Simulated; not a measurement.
# AsP and SbAs: how the bands change down the column

AsP and SbAs in single layers of one structure, both computed with PBE. They differ in one element alone, P and Sb, which stand in one column of the periodic table. Each panel has its zero at its own valence-band top.

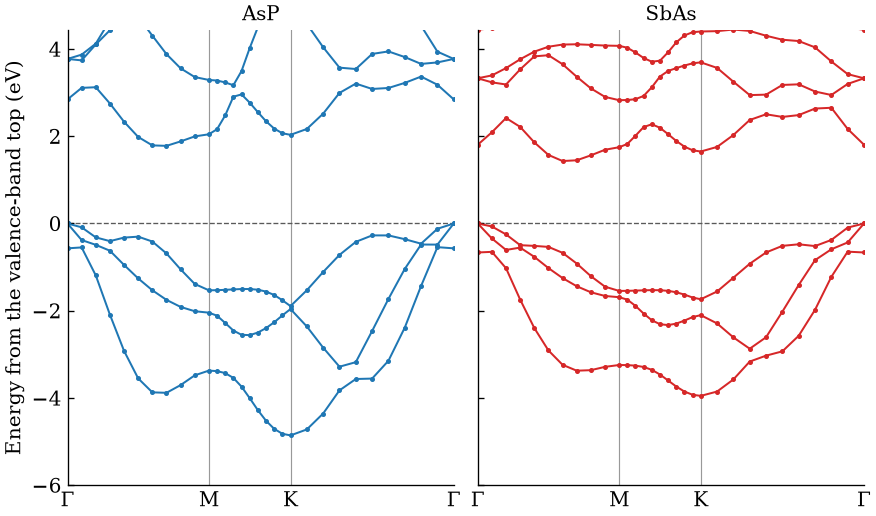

| compound | a (Å) | gap on the path (eV) | kind | valence top | conduction bottom |
| --- | --- | --- | --- | --- | --- |
| AsP | 3.42 | 1.78 | indirect | Γ | between M and Γ (about 30 % of the way from M) |
| SbAs | 3.83 | 1.43 | indirect | Γ | between M and Γ (about 40 % of the way from M) |

From AsP to SbAs the gap falls, from 1.78 to 1.43 eV. Both gaps are indirect on this path. Spin–orbit coupling is left out, which matters most for the heaviest of them.

What the underlying runs cost (SCF and bands, PBE, 2 atoms, k-mesh 6×6×1, cutoff 420 eV), on shared hosts:

| formula | hardware | wall time |
| --- | --- | --- |
| AsP | 8 threads of Arm Neoverse V2 | 1.1 s |
| SbAs | 4 threads of Arm Neoverse N1 | 6.1 s |
